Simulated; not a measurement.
**Molecular dynamics, with input and output: SnH5Cl (part 1 of 3)**

- system: SnH5Cl
- method: RKS PBE/def2-SVP

It belongs to a series of runs on one base structure; here: dynamics from the highest image of the converged band. Figures and captions count atoms from 1; the log counts them from 0 in places.

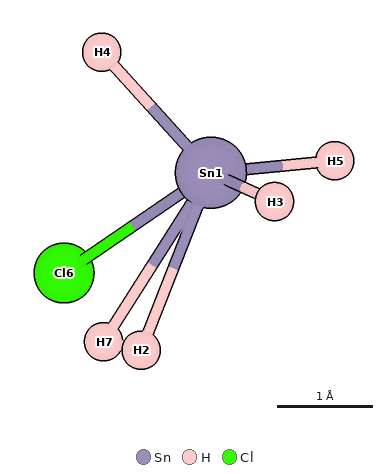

**Figure 1.** The starting structure (ball-and-stick view, seen at a tilt; atoms are numbered from 1 in the order of the input). Sticks mark near contacts. Bond lengths as drawn: Cl–Sn 2.79 Å and H–Sn 1.72 to 2.19 Å.

The input
```yaml
crystal:
  periodic: [false, false, false]
  atoms:
    - { symbol: Sn, position_ang: [-0.194504, 0.0, -0.132265] }
    - { symbol: H, position_ang: [-0.036836, 0.0, 1.886669] }
    - { symbol: H, position_ang: [1.550307, 0.0, -0.020962] }
    - { symbol: H, position_ang: [-0.683418, 1.490822, -0.83171] }
    - { symbol: H, position_ang: [-0.683418, -1.490822, -0.83171] }
    - { symbol: Cl, position_ang: [-2.572169, 0.0, 1.319242] }
    - { symbol: H, position_ang: [-0.985664, 0.0, 1.908638] }
basis:
  gaussian: { orbitals: def2-SVP }
hamiltonian:
  xc: pbe
md:
  timestep: 0.5
  n_steps: 200
  ensemble: nve
  temperature: 100.0
  initial_velocities: maxwell_boltzmann
  seed: 10920
```

Hardware: 1 thread of Arm Neoverse V2, 24 GiB of memory available, shared host.

Launched with:
```bash
dft run input.yaml --threads 1 --pin off --max-ram 2048MiB --backend cpu --events-out ev --progress --plain --runs-dir out
```

The program's output
```
Engine: dft, aarch64-unknown-linux-gnu
Functional definition: PBE
  parameter kappa = 0.804
  parameter beta = 0.06672455060314922
  exchange = pbe_x(kappa = kappa, mu = beta*pi^2/3)
  correlation = pbe_c(beta = beta)
776 factors; their error is unknown
mean field evaluation 1: about -18422.7725 eV, gradient 1.8e1 eV
mean field evaluation 2: about -18421.7330 eV, gradient 2.6e1 eV
mean field evaluation 4: about -18423.7905 eV, gradient 1.6e0 eV
mean field evaluation 8: about -18423.7782 eV, gradient 1.7e-2 eV
mean field -18423.77817220 eV, -677.0613597429 hartree, gradient 6.7e-5 eV, S^2 0.000000; 0 other end points of the search recorded, 0 dependent functions left out
the calculation of the forces begins
reference -18423.77820870 eV, -677.0613610842 hartree; 22, 22 occupied and 47, 47 virtual orbitals, 776 factors
md step     0: t =     0.00 fs  T =   100.0 K  F+E_penalty+E_count = -18423.77817220 eV  E_kin = 0.064630 eV  conserved = -18423.71354220 eV  (25 SCF iters)
these checks for a lower state are left out or cut short: starts, cluster_reference, orbital_swaps, neighbouring_geometries, increment
776 factors; their error is unknown
mean field evaluation 16: about -18423.7954 eV, gradient 6.9e-1 eV
mean field -18423.77699739 eV, -677.0613165695 hartree, gradient 1.3e-5 eV, S^2 0.000000; 0 other end points of the search recorded, 0 dependent functions left out
the calculation of the forces begins
reference -18423.77703392 eV, -677.0613179120 hartree; 22, 22 occupied and 47, 47 virtual orbitals, 776 factors
md step     1: t =     0.50 fs  T =    98.2 K  F+E_penalty+E_count = -18423.77699739 eV  E_kin = 0.063475 eV  conserved = -18423.71352242 eV  (27 SCF iters)
[... from here on the SCF iterations and repeated set-up lines of each step are left out, up to the last step ...]
md step     2: t =     1.00 fs  T =    93.2 K  F+E_penalty+E_count = -18423.77369668 eV  E_kin = 0.060208 eV  conserved = -18423.71348836 eV  (27 SCF iters)
md step     3: t =     1.50 fs  T =    85.6 K  F+E_penalty+E_count = -18423.76877528 eV  E_kin = 0.055330 eV  conserved = -18423.71344520 eV  (26 SCF iters)
md step     4: t =     2.00 fs  T =    76.6 K  F+E_penalty+E_count = -18423.76289174 eV  E_kin = 0.049494 eV  conserved = -18423.71339823 eV  (26 SCF iters)
md step     5: t =     2.50 fs  T =    67.2 K  F+E_penalty+E_count = -18423.75677407 eV  E_kin = 0.043421 eV  conserved = -18423.71335260 eV  (27 SCF iters)
md step     6: t =     3.00 fs  T =    58.5 K  F+E_penalty+E_count = -18423.75113817 eV  E_kin = 0.037826 eV  conserved = -18423.71331247 eV  (26 SCF iters)
md step     7: t =     3.50 fs  T =    51.6 K  F+E_penalty+E_count = -18423.74661559 eV  E_kin = 0.033334 eV  conserved = -18423.71328177 eV  (27 SCF iters)
md step     8: t =     4.00 fs  T =    47.1 K  F+E_penalty+E_count = -18423.74369183 eV  E_kin = 0.030429 eV  conserved = -18423.71326315 eV  (27 SCF iters)
md step     9: t =     4.50 fs  T =    45.5 K  F+E_penalty+E_count = -18423.74266292 eV  E_kin = 0.029405 eV  conserved = -18423.71325790 eV  (27 SCF iters)
md step    10: t =     5.00 fs  T =    47.0 K  F+E_penalty+E_count = -18423.74361413 eV  E_kin = 0.030348 eV  conserved = -18423.71326579 eV  (27 SCF iters)
md step    11: t =     5.50 fs  T =    51.3 K  F+E_penalty+E_count = -18423.74642294 eV  E_kin = 0.033138 eV  conserved = -18423.71328505 eV  (26 SCF iters)
md step    12: t =     6.00 fs  T =    58.0 K  F+E_penalty+E_count = -18423.75078601 eV  E_kin = 0.037473 eV  conserved = -18423.71331271 eV  (27 SCF iters)
md step    13: t =     6.50 fs  T =    66.4 K  F+E_penalty+E_count = -18423.75626565 eV  E_kin = 0.042921 eV  conserved = -18423.71334502 eV  (27 SCF iters)
md step    14: t =     7.00 fs  T =    75.8 K  F+E_penalty+E_count = -18423.76234939 eV  E_kin = 0.048972 eV  conserved = -18423.71337785 eV  (27 SCF iters)
md step    15: t =     7.50 fs  T =    85.3 K  F+E_penalty+E_count = -18423.76851530 eV  E_kin = 0.055108 eV  conserved = -18423.71340727 eV  (26 SCF iters)
md step    16: t =     8.00 fs  T =    94.2 K  F+E_penalty+E_count = -18423.77429552 eV  E_kin = 0.060866 eV  conserved = -18423.71342993 eV  (27 SCF iters)
md step    17: t =     8.50 fs  T =   101.9 K  F+E_penalty+E_count = -18423.77933151 eV  E_kin = 0.065889 eV  conserved = -18423.71344283 eV  (27 SCF iters)
md step    18: t =     9.00 fs  T =   108.3 K  F+E_penalty+E_count = -18423.78341810 eV  E_kin = 0.069974 eV  conserved = -18423.71344437 eV  (24 SCF iters)
md step    19: t =     9.50 fs  T =   113.1 K  F+E_penalty+E_count = -18423.78653067 eV  E_kin = 0.073097 eV  conserved = -18423.71343403 eV  (27 SCF iters)
md step    20: t =    10.00 fs  T =   116.7 K  F+E_penalty+E_count = -18423.78883458 eV  E_kin = 0.075422 eV  conserved = -18423.71341245 eV  (27 SCF iters)
md step    21: t =    10.50 fs  T =   119.6 K  F+E_penalty+E_count = -18423.79067524 eV  E_kin = 0.077294 eV  conserved = -18423.71338155 eV  (26 SCF iters)
md step    22: t =    11.00 fs  T =   122.5 K  F+E_penalty+E_count = -18423.79254841 eV  E_kin = 0.079204 eV  conserved = -18423.71334436 eV  (26 SCF iters)
md step    23: t =    11.50 fs  T =   126.5 K  F+E_penalty+E_count = -18423.79505294 eV  E_kin = 0.081748 eV  conserved = -18423.71330479 eV  (27 SCF iters)
md step    24: t =    12.00 fs  T =   132.4 K  F+E_penalty+E_count = -18423.79883024 eV  E_kin = 0.085563 eV  conserved = -18423.71326730 eV  (26 SCF iters)
md step    25: t =    12.50 fs  T =   141.2 K  F+E_penalty+E_count = -18423.80449632 eV  E_kin = 0.091260 eV  conserved = -18423.71323608 eV  (26 SCF iters)
md step    26: t =    13.00 fs  T =   153.7 K  F+E_penalty+E_count = -18423.81257519 eV  E_kin = 0.099360 eV  conserved = -18423.71321527 eV  (27 SCF iters)
md step    27: t =    13.50 fs  T =   170.6 K  F+E_penalty+E_count = -18423.82343752 eV  E_kin = 0.110229 eV  conserved = -18423.71320803 eV  (27 SCF iters)
md step    28: t =    14.00 fs  T =   191.9 K  F+E_penalty+E_count = -18423.83725034 eV  E_kin = 0.124033 eV  conserved = -18423.71321746 eV  (26 SCF iters)
md step    29: t =    14.50 fs  T =   217.7 K  F+E_penalty+E_count = -18423.85393420 eV  E_kin = 0.140688 eV  conserved = -18423.71324621 eV  (27 SCF iters)
md step    30: t =    15.00 fs  T =   247.3 K  F+E_penalty+E_count = -18423.87312698 eV  E_kin = 0.159830 eV  conserved = -18423.71329697 eV  (27 SCF iters)
md step    31: t =    15.50 fs  T =   279.7 K  F+E_penalty+E_count = -18423.89415163 eV  E_kin = 0.180779 eV  conserved = -18423.71337247 eV  (24 SCF iters)
md step    32: t =    16.00 fs  T =   313.3 K  F+E_penalty+E_count = -18423.91599132 eV  E_kin = 0.202518 eV  conserved = -18423.71347326 eV  (25 SCF iters)
md step    33: t =    16.50 fs  T =   346.1 K  F+E_penalty+E_count = -18423.93729473 eV  E_kin = 0.223698 eV  conserved = -18423.71359627 eV  (24 SCF iters)
md step    34: t =    17.00 fs  T =   375.5 K  F+E_penalty+E_count = -18423.95644547 eV  E_kin = 0.242716 eV  conserved = -18423.71372964 eV  (24 SCF iters)
md step    35: t =    17.50 fs  T =   399.0 K  F+E_penalty+E_count = -18423.97175601 eV  E_kin = 0.257906 eV  conserved = -18423.71385002 eV  (24 SCF iters)
md step    36: t =    18.00 fs  T =   414.5 K  F+E_penalty+E_count = -18423.98183273 eV  E_kin = 0.267911 eV  conserved = -18423.71392137 eV  (24 SCF iters)
md step    37: t =    18.50 fs  T =   421.2 K  F+E_penalty+E_count = -18423.98611017 eV  E_kin = 0.272208 eV  conserved = -18423.71390192 eV  (23 SCF iters)
md step    38: t =    19.00 fs  T =   420.3 K  F+E_penalty+E_count = -18423.98543154 eV  E_kin = 0.271667 eV  conserved = -18423.71376455 eV  (24 SCF iters)
md step    39: t =    19.50 fs  T =   416.0 K  F+E_penalty+E_count = -18423.98238781 eV  E_kin = 0.268866 eV  conserved = -18423.71352160 eV  (24 SCF iters)
md step    40: t =    20.00 fs  T =   414.4 K  F+E_penalty+E_count = -18423.98105486 eV  E_kin = 0.267814 eV  conserved = -18423.71324061 eV  (24 SCF iters)
md step    41: t =    20.50 fs  T =   422.3 K  F+E_penalty+E_count = -18423.98593057 eV  E_kin = 0.272903 eV  conserved = -18423.71302804 eV  (24 SCF iters)
md step    42: t =    21.00 fs  T =   444.6 K  F+E_penalty+E_count = -18424.00033721 eV  E_kin = 0.287359 eV  conserved = -18423.71297801 eV  (25 SCF iters)
md step    43: t =    21.50 fs  T =   482.6 K  F+E_penalty+E_count = -18424.02504117 eV  E_kin = 0.311924 eV  conserved = -18423.71311669 eV  (25 SCF iters)
md step    44: t =    22.00 fs  T =   533.0 K  F+E_penalty+E_count = -18424.05788643 eV  E_kin = 0.344501 eV  conserved = -18423.71338586 eV  (25 SCF iters)
md step    45: t =    22.50 fs  T =   589.5 K  F+E_penalty+E_count = -18424.09466883 eV  E_kin = 0.380988 eV  conserved = -18423.71368053 eV  (25 SCF iters)
md step    46: t =    23.00 fs  T =   644.9 K  F+E_penalty+E_count = -18424.13072040 eV  E_kin = 0.416814 eV  conserved = -18423.71390638 eV  (25 SCF iters)
md step    47: t =    23.50 fs  T =   693.7 K  F+E_penalty+E_count = -18424.16236051 eV  E_kin = 0.448343 eV  conserved = -18423.71401742 eV  (25 SCF iters)
md step    48: t =    24.00 fs  T =   732.8 K  F+E_penalty+E_count = -18424.18764843 eV  E_kin = 0.473631 eV  conserved = -18423.71401718 eV  (25 SCF iters)
md step    49: t =    24.50 fs  T =   762.0 K  F+E_penalty+E_count = -18424.20638786 eV  E_kin = 0.492451 eV  conserved = -18423.71393685 eV  (25 SCF iters)
md step    50: t =    25.00 fs  T =   782.7 K  F+E_penalty+E_count = -18424.21967588 eV  E_kin = 0.505860 eV  conserved = -18423.71381539 eV  (25 SCF iters)
md step    51: t =    25.50 fs  T =   797.8 K  F+E_penalty+E_count = -18424.22932149 eV  E_kin = 0.515638 eV  conserved = -18423.71368318 eV  (25 SCF iters)
md step    52: t =    26.00 fs  T =   810.5 K  F+E_penalty+E_count = -18424.23735627 eV  E_kin = 0.523795 eV  conserved = -18423.71356086 eV  (25 SCF iters)
md step    53: t =    26.50 fs  T =   823.5 K  F+E_penalty+E_count = -18424.24569393 eV  E_kin = 0.532234 eV  conserved = -18423.71346000 eV  (25 SCF iters)
md step    54: t =    27.00 fs  T =   839.4 K  F+E_penalty+E_count = -18424.25592025 eV  E_kin = 0.542532 eV  conserved = -18423.71338846 eV  (25 SCF iters)
md step    55: t =    27.50 fs  T =   860.0 K  F+E_penalty+E_count = -18424.26915053 eV  E_kin = 0.555797 eV  conserved = -18423.71335360 eV  (25 SCF iters)
md step    56: t =    28.00 fs  T =   885.9 K  F+E_penalty+E_count = -18424.28590576 eV  E_kin = 0.572542 eV  conserved = -18423.71336394 eV  (23 SCF iters)
md step    57: t =    28.50 fs  T =   916.8 K  F+E_penalty+E_count = -18424.30598481 eV  E_kin = 0.592557 eV  conserved = -18423.71342809 eV  (23 SCF iters)
md step    58: t =    29.00 fs  T =   951.3 K  F+E_penalty+E_count = -18424.32834979 eV  E_kin = 0.614799 eV  conserved = -18423.71355102 eV  (23 SCF iters)
md step    59: t =    29.50 fs  T =   986.2 K  F+E_penalty+E_count = -18424.35108587 eV  E_kin = 0.637360 eV  conserved = -18423.71372608 eV  (23 SCF iters)
md step    60: t =    30.00 fs  T =  1017.5 K  F+E_penalty+E_count = -18424.37154566 eV  E_kin = 0.657619 eV  conserved = -18423.71392661 eV  (23 SCF iters)
md step    61: t =    30.50 fs  T =  1040.9 K  F+E_penalty+E_count = -18424.38680579 eV  E_kin = 0.672707 eV  conserved = -18423.71409884 eV  (23 SCF iters)
md step    62: t =    31.00 fs  T =  1052.7 K  F+E_penalty+E_count = -18424.39451917 eV  E_kin = 0.680353 eV  conserved = -18423.71416599 eV  (23 SCF iters)
md step    63: t =    31.50 fs  T =  1052.2 K  F+E_penalty+E_count = -18424.39406839 eV  E_kin = 0.680013 eV  conserved = -18423.71405512 eV  (23 SCF iters)
md step    64: t =    32.00 fs  T =  1042.6 K  F+E_penalty+E_count = -18424.38760237 eV  E_kin = 0.673857 eV  conserved = -18423.71374521 eV  (23 SCF iters)
md step    65: t =    32.50 fs  T =  1031.9 K  F+E_penalty+E_count = -18424.38023156 eV  E_kin = 0.666915 eV  conserved = -18423.71331644 eV  (23 SCF iters)
md step    66: t =    33.00 fs  T =  1030.1 K  F+E_penalty+E_count = -18424.37870873 eV  E_kin = 0.665760 eV  conserved = -18423.71294869 eV  (23 SCF iters)
md step    67: t =    33.50 fs  T =  1045.7 K  F+E_penalty+E_count = -18424.38868815 eV  E_kin = 0.675852 eV  conserved = -18423.71283653 eV  (23 SCF iters)
md step    68: t =    34.00 fs  T =  1081.2 K  F+E_penalty+E_count = -18424.41184547 eV  E_kin = 0.698784 eV  conserved = -18423.71306194 eV  (23 SCF iters)
md step    69: t =    34.50 fs  T =  1131.3 K  F+E_penalty+E_count = -18424.44468507 eV  E_kin = 0.731151 eV  conserved = -18423.71353363 eV  (23 SCF iters)
md step    70: t =    35.00 fs  T =  1185.0 K  F+E_penalty+E_count = -18424.47990566 eV  E_kin = 0.765858 eV  conserved = -18423.71404755 eV  (23 SCF iters)
md step    71: t =    35.50 fs  T =  1230.1 K  F+E_penalty+E_count = -18424.50944504 eV  E_kin = 0.795029 eV  conserved = -18423.71441567 eV  (23 SCF iters)
md step    72: t =    36.00 fs  T =  1257.6 K  F+E_penalty+E_count = -18424.52736632 eV  E_kin = 0.812816 eV  conserved = -18423.71454985 eV  (23 SCF iters)
md step    73: t =    36.50 fs  T =  1263.9 K  F+E_penalty+E_count = -18424.53130017 eV  E_kin = 0.816835 eV  conserved = -18423.71446496 eV  (23 SCF iters)
md step    74: t =    37.00 fs  T =  1250.3 K  F+E_penalty+E_count = -18424.52233106 eV  E_kin = 0.808099 eV  conserved = -18423.71423174 eV  (23 SCF iters)
md step    75: t =    37.50 fs  T =  1222.4 K  F+E_penalty+E_count = -18424.50397471 eV  E_kin = 0.790045 eV  conserved = -18423.71392963 eV  (23 SCF iters)
md step    76: t =    38.00 fs  T =  1187.3 K  F+E_penalty+E_count = -18424.48095178 eV  E_kin = 0.767329 eV  conserved = -18423.71362235 eV  (23 SCF iters)
md step    77: t =    38.50 fs  T =  1152.4 K  F+E_penalty+E_count = -18424.45815841 eV  E_kin = 0.744805 eV  conserved = -18423.71335294 eV  (23 SCF iters)
md step    78: t =    39.00 fs  T =  1124.5 K  F+E_penalty+E_count = -18424.43993296 eV  E_kin = 0.726783 eV  conserved = -18423.71315032 eV  (23 SCF iters)
md step    79: t =    39.50 fs  T =  1108.6 K  F+E_penalty+E_count = -18424.42954965 eV  E_kin = 0.716513 eV  conserved = -18423.71303633 eV  (23 SCF iters)
md step    80: t =    40.00 fs  T =  1107.6 K  F+E_penalty+E_count = -18424.42884418 eV  E_kin = 0.715816 eV  conserved = -18423.71302866 eV  (23 SCF iters)
md step    81: t =    40.50 fs  T =  1121.4 K  F+E_penalty+E_count = -18424.43793111 eV  E_kin = 0.724793 eV  conserved = -18423.71313852 eV  (23 SCF iters)
md step    82: t =    41.00 fs  T =  1147.6 K  F+E_penalty+E_count = -18424.45505509 eV  E_kin = 0.741693 eV  conserved = -18423.71336204 eV  (23 SCF iters)
md step    83: t =    41.50 fs  T =  1180.6 K  F+E_penalty+E_count = -18424.47669900 eV  E_kin = 0.763030 eV  conserved = -18423.71366934 eV  (23 SCF iters)
md step    84: t =    42.00 fs  T =  1213.2 K  F+E_penalty+E_count = -18424.49810787 eV  E_kin = 0.784112 eV  conserved = -18423.71399563 eV  (23 SCF iters)
md step    85: t =    42.50 fs  T =  1238.0 K  F+E_penalty+E_count = -18424.51433942 eV  E_kin = 0.800096 eV  conserved = -18423.71424349 eV  (23 SCF iters)
md step    86: t =    43.00 fs  T =  1249.4 K  F+E_penalty+E_count = -18424.52176951 eV  E_kin = 0.807461 eV  conserved = -18423.71430871 eV  (23 SCF iters)
md step    87: t =    43.50 fs  T =  1246.3 K  F+E_penalty+E_count = -18424.51964140 eV  E_kin = 0.805510 eV  conserved = -18423.71413110 eV  (23 SCF iters)
md step    88: t =    44.00 fs  T =  1233.4 K  F+E_penalty+E_count = -18424.51088305 eV  E_kin = 0.797130 eV  conserved = -18423.71375354 eV  (23 SCF iters)
md step    89: t =    44.50 fs  T =  1219.3 K  F+E_penalty+E_count = -18424.50135294 eV  E_kin = 0.788013 eV  conserved = -18423.71334009 eV  (23 SCF iters)
md step    90: t =    45.00 fs  T =  1213.4 K  F+E_penalty+E_count = -18424.49732533 eV  E_kin = 0.784220 eV  conserved = -18423.71310581 eV  (23 SCF iters)
```

Timing: the PBE/def2-SVP dynamics run behind this (7 atoms in its input) needed 4.7 min of wall time on one thread of Arm Neoverse V2. The machine was shared with other jobs. The program was a development build.
